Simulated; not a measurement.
# 3 CH4 + 5 SiH4 in a periodic box: molecular dynamics, part 2 of 3

Purpose: to see how the packed molecules move, order and perhaps react. The start is relaxed first. Runs: 300 steps of 0.5 fs under a Langevin thermostat at 250 K; 400 steps of 0.5 fs under a Langevin thermostat and barostat at 250 K and 0 GPa. The molecules were packed at random to 0.534 g/cm³.

DFT PBE+D3(BJ), plane waves, PAW, scalar-relativistic, no spin polarisation.

## (4) Run 1

300 steps of 0.5 fs under a Langevin thermostat at 250 K, from the relaxed start.

input.yaml reads:

```yaml
accuracy: low
crystal:
  lattice:
    - [8.657947, 0.0, 0.0]
    - [0.0, 8.657947, 0.0]
    - [0.0, 0.0, 8.657947]
  atoms:
    - { symbol: C, position: [0.40083889, -0.00383978, 0.01548072] }
    - { symbol: H, position: [0.32282425, 0.06009379, -0.06187788] }
    - { symbol: H, position: [0.4997152, -0.04749857, -0.0504931] }
    - { symbol: H, position: [0.33734915, -0.09923076, 0.07051501] }
    - { symbol: H, position: [0.44288384, 0.07513273, 0.10587072] }
    - { symbol: C, position: [0.81861648, 0.77566956, 0.64980757] }
    - { symbol: H, position: [0.77969931, 0.83813936, 0.54651922] }
    - { symbol: H, position: [0.83377522, 0.85783744, 0.74533545] }
    - { symbol: H, position: [0.92862681, 0.71782743, 0.62455924] }
    - { symbol: H, position: [0.73199556, 0.68857238, 0.68124622] }
    - { symbol: C, position: [0.71155252, 0.26105945, -0.00770706] }
    - { symbol: H, position: [0.79930676, 0.33821247, 0.04123219] }
    - { symbol: H, position: [0.59847103, 0.29331775, 0.0404348] }
    - { symbol: H, position: [0.73771672, 0.14126262, 0.0248269] }
    - { symbol: H, position: [0.70843038, 0.27214044, -0.13361122] }
    - { symbol: Si, position: [0.643189, 0.23010726, 0.48265055] }
    - { symbol: H, position: [0.57206673, 0.35470282, 0.57714922] }
    - { symbol: H, position: [0.76914407, 0.15472705, 0.57174301] }
    - { symbol: H, position: [0.52255458, 0.11336235, 0.44241538] }
    - { symbol: H, position: [0.70742003, 0.29615681, 0.33878965] }
    - { symbol: Si, position: [0.86669454, 0.66498418, 0.16236405] }
    - { symbol: H, position: [0.93612188, 0.81072112, 0.10209236] }
    - { symbol: H, position: [0.79967626, 0.69253759, 0.31767518] }
    - { symbol: H, position: [0.74270498, 0.61250678, 0.05602594] }
    - { symbol: H, position: [0.98774742, 0.54357049, 0.17503488] }
    - { symbol: Si, position: [0.42702258, 0.63558115, 0.34090174] }
    - { symbol: H, position: [0.45364207, 0.73017103, 0.19988136] }
    - { symbol: H, position: [0.48511191, 0.72002297, 0.47912059] }
    - { symbol: H, position: [0.25902772, 0.603877, 0.3599826] }
    - { symbol: H, position: [0.51183731, 0.48847651, 0.32158746] }
    - { symbol: Si, position: [0.11277503, 0.13504229, 0.27519849] }
    - { symbol: H, position: [0.19627815, 0.26921695, 0.34409757] }
    - { symbol: H, position: [0.11144106, 0.15117333, 0.1042005] }
    - { symbol: H, position: [0.19339793, -0.01004273, 0.32090185] }
    - { symbol: H, position: [-0.04892654, 0.13066787, 0.33066234] }
    - { symbol: Si, position: [0.29279778, 0.45588455, 0.92824892] }
    - { symbol: H, position: [0.14114796, 0.53564988, 0.91476533] }
    - { symbol: H, position: [0.32790993, 0.43080662, 1.09463248] }
    - { symbol: H, position: [0.28509644, 0.30382592, 0.84975017] }
    - { symbol: H, position: [0.41685286, 0.55173771, 0.85795708] }
basis:
  ecutwfc: 420.0
kpoints:
  mp_grid: { grid: [1, 1, 1] }
hamiltonian:
  xc: pbe
  dispersion: d3bj
scf:
  occupations: { method: fermi_dirac, width: 0.02 }
  lower_state_search: "off"
md:
  timestep: 0.5
  n_steps: 300
  ensemble: nvt_langevin
  temperature: 250.0
  initial_velocities: maxwell_boltzmann
  seed: 109352
  friction: 0.02
```

Started as:

```console
$ dft run input.yaml --threads 1 --pin off --max-ram 3072MiB --backend cpu --events-out ev --progress --plain --runs-dir out
```

Log, shortened:

```text
Warning: md: disabling space-group detection — thermal motion breaks the input geometry's symmetry, so no spatial operation reduces the k-mesh or symmetrises the density; time reversal is kept, so that k and −k are solved as one point where they differ and the mesh holds both, and exact [...]
Warning: RAYON_NUM_THREADS=1 ignored (pool sized by the plan → 1); use --threads N
[...]
Pseudopotentials: kind: paw
Pseudopotential: C, paw, valence charge 4, recommended cutoff 420 eV (normal), C.paw
Pseudopotential: H, paw, valence charge 1, recommended cutoff 420 eV (normal), H.paw
[...]
Bands: 72, of which v1, the nominal top of the filled ones, is band 32 counted from 1 (31 counted from 0)
Symmetry: 1 space group operations
k-points: 1
[...]
SCF iter   1: F=—  HF=-4444.616915 eV  |F-HF|=—  |Δ(HF+E_count)|=         —  Δρ=2.77e-3  dr2=1.83e-1  ethr=1.77e-3  ⟨swp⟩=6.0  Hψ=363  notcnv=0  defer=24
[...]
md step     0: t =     0.00 fs  T =   243.8 K  F+E_penalty+E_count = -4444.53614395 eV  E_kin = 1.260285 eV  (8 SCF iters)
[...]
md step     4: t =     2.00 fs  T =   186.7 K  F+E_penalty+E_count = -4444.16577915 eV  E_kin = 0.965095 eV  (6 SCF iters)
md step     5: t =     2.50 fs  T =   167.1 K  F+E_penalty+E_count = -4444.05622811 eV  E_kin = 0.864119 eV  (5 SCF iters)
```

## (5) More of the same log: dynamics from the start

The log, continued, shortened:

```text
md step     6: t =     3.00 fs  T =   156.4 K  F+E_penalty+E_count = -4443.98477930 eV  E_kin = 0.808468 eV  (5 SCF iters)
[...]
md step    22: t =    11.00 fs  T =   185.8 K  F+E_penalty+E_count = -4444.13290426 eV  E_kin = 0.960917 eV  (5 SCF iters)
[...]
md step    38: t =    19.00 fs  T =   189.2 K  F+E_penalty+E_count = -4443.97800991 eV  E_kin = 0.978025 eV  (5 SCF iters)
[...]
  atom   3  H      0.34058170    -0.38203121    -0.42530107
  atom   4  H      0.13807793     0.16211253     0.56310010
  atom   5  H      0.03970412     0.58918030    -0.86806833
  atom   6  C      0.30816883     0.96201301    -0.55142486
  atom   7  H      0.67519288     0.03813578    -0.13213658
  atom   8  H     -0.09759466    -0.10832735     0.21914646
[...]
--- MD trajectory: 300 steps, t = 0.0 → 150.0 fs ---
  final state: T = 184.3 K   F+E_penalty+E_count = -4443.81163802 eV   E_kin = 0.952881 eV
```

Run time: 10 min. Hardware: 1 thread of Arm Neoverse V2, shared host; peak memory 0.53 GiB.

## (6) Frames and traces

One step in 16; energies are changes from step 0; msd is the mean square displacement from the start, the centre of mass held:

```csv
time (fs),T (K),potential energy change (meV/atom),msd H (Å²),msd C (Å²),msd Si (Å²)
0.0,244,0.0,0.000,0.000,0.000
8.0,158,13.8,0.018,0.002,0.000
16.0,246,9.0,0.054,0.007,0.002
24.0,198,14.6,0.119,0.017,0.005
32.0,224,13.9,0.194,0.031,0.008
40.0,185,15.7,0.287,0.044,0.012
48.0,190,15.8,0.379,0.055,0.015
56.0,212,15.7,0.474,0.069,0.019
64.0,200,16.3,0.571,0.081,0.020
72.0,213,15.2,0.716,0.092,0.022
80.0,208,17.5,0.829,0.110,0.023
88.0,191,15.3,0.949,0.134,0.028
96.0,204,14.4,1.073,0.155,0.030
104.0,204,15.9,1.165,0.176,0.029
112.0,218,14.0,1.249,0.206,0.028
120.0,198,16.0,1.308,0.234,0.031
128.0,239,15.0,1.362,0.264,0.038
136.0,231,17.2,1.392,0.308,0.048
144.0,252,13.9,1.445,0.341,0.060
150.0,184,18.1,1.474,0.364,0.070
```

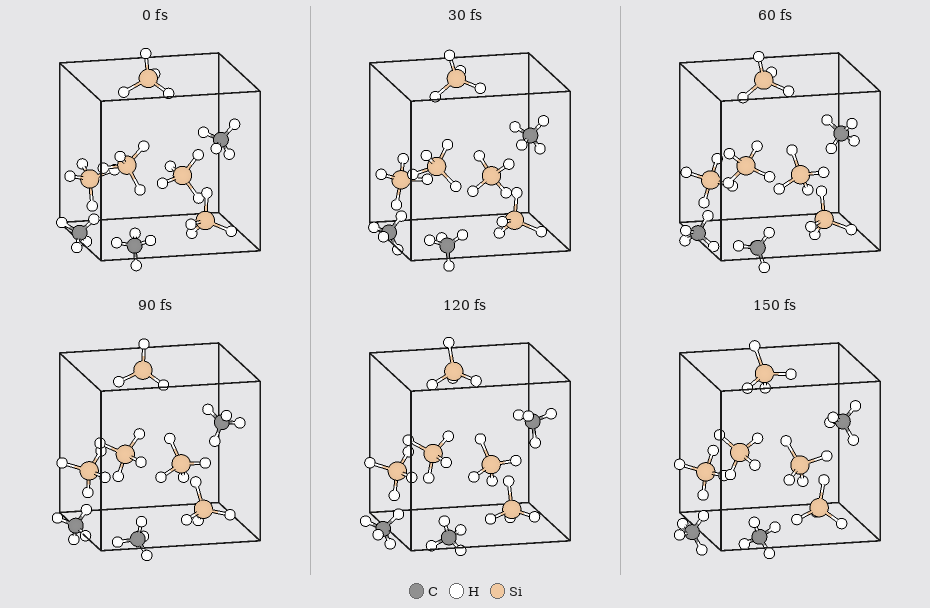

Six frames of the run, seen slightly off an axis. Each atom of the cell is drawn once. Atoms are followed across the cell's faces. Sticks are the contacts of the first frame, kept unless stretched by 40 %.

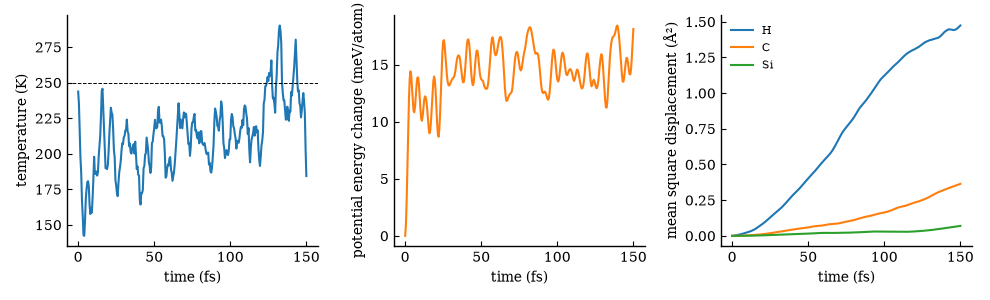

Time series of the run, each on its own scale. The dashed line is the set temperature.

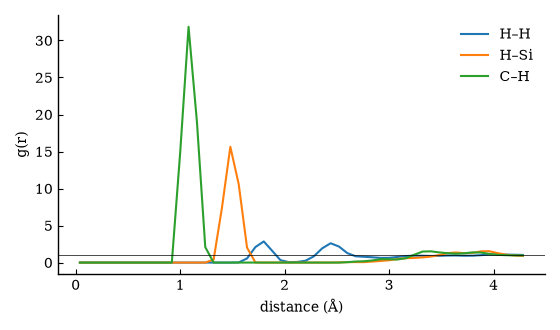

Pair distribution functions over the second half of the run, in bins of 0.08 Å, lightly smoothed, out to 4.3 Å.

First peaks of g(r) (not always the tallest), and, where a minimum follows, the mean number of second-named atoms round a first-named one up to the next minimum:

```csv
pair,peak (Å),height,minimum (Å),neighbours
H–H,1.80,2.9,2.04,1.2
H–Si,1.48,15.6,1.80,0.6
C–H,1.08,31.8,1.32,4.0
```

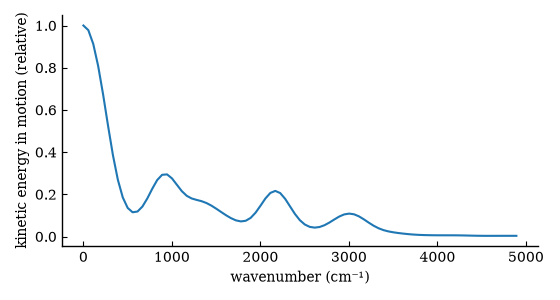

Power spectrum of the mass-weighted velocities; a run of 150 fs resolves no finer than about 440 cm⁻¹.

## (7) Frames from the trajectory

Extended XYZ, with forces in eV/Å:

```xyz
40
Lattice="8.658 0.000 0.000 0.000 8.658 0.000 0.000 0.000 8.658" Properties=species:S:1:pos:R:3:forces:R:3 pbc="T T T" time_fs=75.0 T=222 dE=0.5993
C     3.545   -0.179    0.089    0.078   -0.289    0.047
H     4.438    0.305   -0.336   -0.615    0.224   -0.014
H     3.942   -1.090    0.565   -0.458   -0.102   -0.194
H     2.759   -0.370   -0.666    0.523   -0.233    0.062
H     3.053    0.416    0.869    0.494    0.159   -0.088
C     7.213    6.729    6.028   -0.572    0.051   -0.852
H     6.699    7.637    5.641    0.584   -0.164    0.213
H     8.060    6.974    6.688   -0.121   -0.029   -0.374
H     7.488    6.115    5.120   -0.041    0.430    1.060
H     6.428    6.234    6.614    0.191   -0.323   -0.003
C     6.094    2.422   -0.259   -0.831    0.486    0.964
H     6.509    2.880    0.684   -0.788   -0.606   -0.496
H     5.069    2.827   -0.524    1.065   -0.304    0.463
H     6.033    1.321   -0.203    0.273    0.461    0.057
H     6.795    2.752   -0.993    0.528    0.009   -1.005
Si    5.469    1.967    4.172   -0.116   -0.460   -0.107
H     4.489    2.758    5.054    0.563   -0.163   -0.568
H     5.765    0.686    4.971   -0.050    0.595   -0.472
H     4.882    1.619    2.803   -0.046    0.002    0.674
H     6.763    2.645    3.753   -0.418    0.041    0.542
Si    7.377    5.713    1.431    0.061   -0.164    0.183
H     8.027    7.038    1.256    0.077    0.040   -0.342
H     6.912    5.763    2.845   -0.087   -0.234   -0.067
H     6.246    5.464    0.475    0.087    0.202    0.175
H     8.352    4.586    1.258   -0.031    0.183    0.041
Si    3.690    5.405    3.032    0.480   -0.095    0.031
H     2.812    5.897    1.933   -0.165   -0.091    0.099
H     4.686    6.495    3.308   -0.050   -0.172   -0.065
H     2.987    5.170    4.331   -0.170   -0.081   -0.186
H     4.389    4.127    2.569   -0.240    0.533    0.201
Si    1.118    1.140    2.336   -0.563   -1.101    0.633
H     2.408    1.796    2.340    0.621    0.396   -0.118
H     0.492    1.063    0.985    0.073    0.069   -0.017
H     1.335   -0.287    2.888   -0.175    0.698   -0.308
H     0.231    1.889    3.268   -0.100   -0.021   -0.006
Si    2.382    3.730    7.921   -0.729    1.059   -0.102
H     0.982    4.328    7.679    0.706   -0.201    0.253
H     2.647    3.449    9.354   -0.015    0.238    0.079
H     2.391    2.445    7.277    0.095   -0.891   -0.602
H     3.404    4.643    7.292   -0.118   -0.150    0.210
40
Lattice="8.658 0.000 0.000 0.000 8.658 0.000 0.000 0.000 8.658" Properties=species:S:1:pos:R:3:forces:R:3 pbc="T T T" time_fs=150.0 T=184 dE=0.7245
C     3.626   -0.483   -0.309   -0.513    0.440    1.119
H     4.282   -1.334   -0.250    0.012   -0.868   -0.392
H     2.567   -0.720   -0.091    0.341   -0.382   -0.425
H     3.712    0.025   -1.284    0.138    0.162    0.563
H     3.929    0.060    0.616    0.040    0.589   -0.868
C     7.431    6.732    6.155    0.308    0.962   -0.551
H     7.108    7.504    6.877    0.675    0.038   -0.132
H     8.132    6.021    6.594   -0.098   -0.108    0.219
H     7.932    7.174    5.237   -0.720   -0.269    0.955
H     6.481    6.275    5.906   -0.171   -0.596   -0.494
C     5.929    2.582   -0.200   -0.145    1.933   -0.039
H     6.374    2.186    0.716    0.164   -0.488   -0.332
H     5.460    3.554    0.149   -0.025   -1.000   -0.473
H     5.209    1.950   -0.719   -0.114   -0.182    0.351
H     6.668    2.930   -0.949    0.112   -0.397    0.418
Si    5.424    1.641    4.312    0.222    0.441    0.607
H     4.620    2.822    4.813    0.203   -0.382    0.039
H     5.490    0.523    5.349   -0.076    0.384   -0.486
H     4.888    1.277    3.009   -0.513   -0.509   -0.436
H     6.779    2.116    3.918    0.152    0.053    0.356
Si    7.247    5.491    1.512    1.001   -0.359   -0.242
H     8.079    6.497    0.786    0.143    0.085    0.193
H     7.246    5.752    3.002    0.035   -0.187   -0.404
H     5.907    5.685    0.949   -0.376   -0.049   -0.127
H     7.853    4.118    1.099   -0.486    0.802    0.508
Si    3.698    5.367    2.985   -0.054    1.295    0.145
H     2.770    5.768    1.856    0.083   -0.342    0.376
H     4.249    6.685    3.525    0.057   -0.415   -0.317
H     3.111    4.767    4.193   -0.498   -0.310    0.059
H     4.773    4.506    2.488    0.174   -0.322   -0.073
Si    1.159    0.904    2.284   -0.361   -1.581    1.008
H     2.439    1.562    2.349    0.815    0.461    0.045
H     0.683    0.881    0.915   -0.289   -0.035   -0.689
H     1.319   -0.561    2.823   -0.075    0.962   -0.431
H     0.174    1.568    3.169   -0.091    0.165    0.047
Si    2.263    3.813    7.704   -0.608   -0.330    0.208
H     1.233    4.122    6.657   -0.141   -0.125    0.232
H     1.637    3.441    9.075    0.359    0.268   -0.856
H     3.066    2.675    7.172    0.014    0.018    0.116
H     3.064    5.045    7.783    0.306    0.178    0.205
```

On run 1: Against a set 250 K the second half averages 225 K with a spread of 22 K (in equilibrium 40 atoms would scatter by about 32 K, over a far longer run). Over the second half H atoms stand 1.1 Å (root mean square) from where they began, and the farthest move is 2.3 Å.

[end of part 2 of 3]
